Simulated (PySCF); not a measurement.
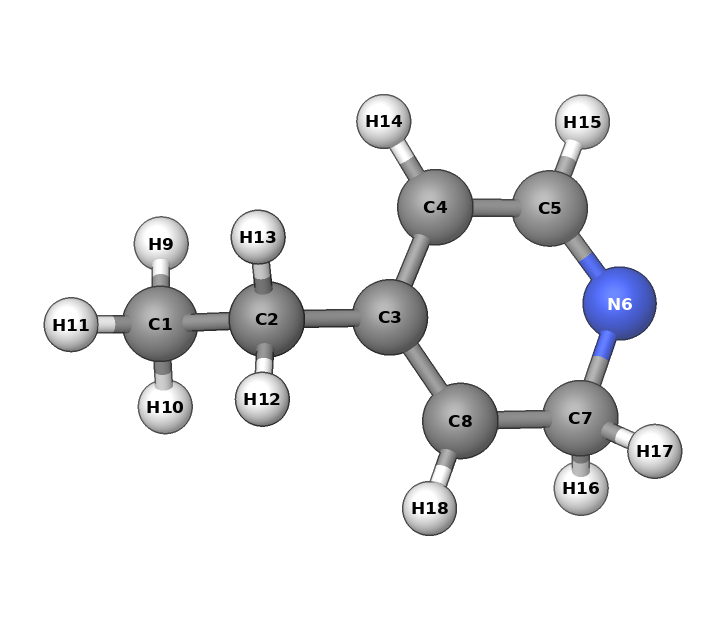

Charge 0, doublet. The geometry was computed by an optimisation with PBE0-D3(BJ)/def2-SVP. No frequency run is at hand to confirm it as a minimum. Properties computed with UKS B3LYP, IGLO-III on C N, pcH-1 on H, non-relativistic (PySCF 2.14.0).

Give the isotropic hyperfine couplings (Fermi-contact term alone) of C1, C2, C3, C4, C5, N6, C7, C8, H9, H10, H11, H12, H13, H14, H15, H16, H17, H18.

```json
{"atom": "C1", "isotope": "13C", "a_iso (MHz)": "−9.9"}
{"atom": "C2", "isotope": "13C", "a_iso (MHz)": "3.6"}
{"atom": "C3", "isotope": "13C", "a_iso (MHz)": "−34.4"}
{"atom": "C4", "isotope": "13C", "a_iso (MHz)": "46.2"}
{"atom": "C5", "isotope": "13C", "a_iso (MHz)": "−32.3"}
{"atom": "N6", "isotope": "14N", "a_iso (MHz)": "12.5"}
{"atom": "C7", "isotope": "13C", "a_iso (MHz)": "−32.3"}
{"atom": "C8", "isotope": "13C", "a_iso (MHz)": "35.8"}
{"atom": "H9", "isotope": "1H", "a_iso (MHz)": "2.1"}
{"atom": "H10", "isotope": "1H", "a_iso (MHz)": "1.3"}
{"atom": "H11", "isotope": "1H", "a_iso (MHz)": "−2.0"}
{"atom": "H12", "isotope": "1H", "a_iso (MHz)": "−2.6"}
{"atom": "H13", "isotope": "1H", "a_iso (MHz)": "−7.8"}
{"atom": "H14", "isotope": "1H", "a_iso (MHz)": "−37.2"}
{"atom": "H15", "isotope": "1H", "a_iso (MHz)": "7.1"}
{"atom": "H16", "isotope": "1H", "a_iso (MHz)": "159.6"}
{"atom": "H17", "isotope": "1H", "a_iso (MHz)": "165.6"}
{"atom": "H18", "isotope": "1H", "a_iso (MHz)": "−29.3"}
```

Timing: the PySCF run behind this (18 atoms in its input) took 2.4 min (wall time) on one thread (processor not recorded).
